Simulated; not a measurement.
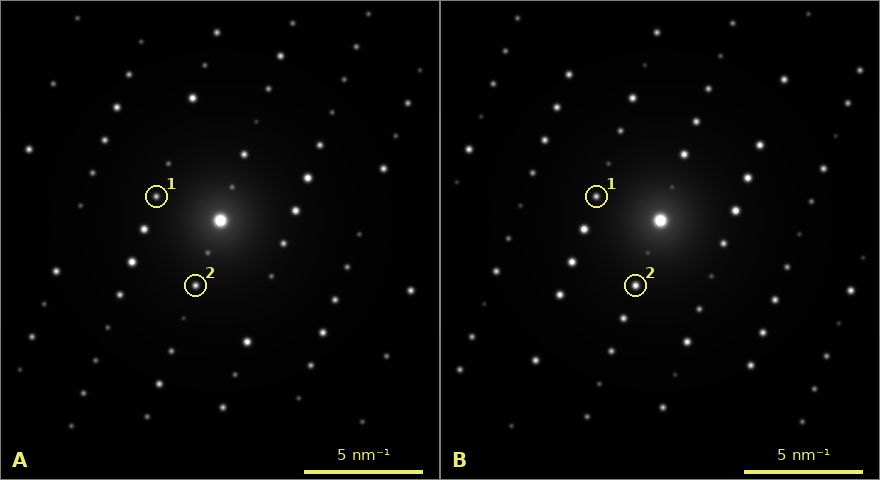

Kinematic electron diffraction patterns (300 kV, B = 0.5 Å², same scale) along [100] of the run's own cell, for the start and the end of one relaxation of CaZn2Re2 with DFT, PAW plane waves, pbesol. k mesh 8×8×5. The start is a generated model structure, and the relaxation ends in the nearest stationary point of its symmetry, not necessarily the ground state. Spot 1 is 0 -1 0 and spot 2 is 0 0 -2 in both.

Start structure:

```
Zn Ca Re
1.0
     3.99107    0.00000    0.00000
    -1.99553    3.45636    0.00000
     0.00000    0.00000    6.70779
Zn Ca Re
2 1 2
Direct
  0.33330 0.66670 0.63070
  0.66670 0.33330 0.36930
  0.00000 0.00000 0.00000
  0.33330 0.66670 0.25710
  0.66670 0.33330 0.74290
```

**Which pattern belongs to the start structure, and which to the relaxed one?**

B is the start: its cell gives d(1) = 3.456 Å, d(2) = 3.354 Å and an angle of 90.0°. The spot positions hardly differ, so the intensities decide: those computed from the start structure match B, and A is the relaxed structure.

**Name reflections whose intensity changes strongly on relaxation.**

0 1 -2, 0 2 2 fade out of sight; 0 1 4 comes into sight; 0 0 3 goes from 35 to 0.48 % of the strongest spot; 0 0 5 goes from 1.7 to 30 % of the strongest spot; 0 1 3 goes from 61 to 26 % of the strongest spot.

**Summarise the relaxation behind the change.**

The cell was held fixed; with the mean shift removed, the atoms moved by up to 0.20 Å relative to the cell; the space group stayed P-3m1 (No. 164); the free energy fell by 45 meV an atom.

The run behind this (5 atoms in its input) took 86 s (wall time) on 2 threads of Arm Neoverse N1, with a peak memory of 0.54 GiB. Launch command: `dft run input.yaml --threads 2 --pin off --max-ram 2560MiB --backend cpu --events-out ev --progress --plain --runs-dir out`. The host was shared, so the time is rough. The program was a development build.
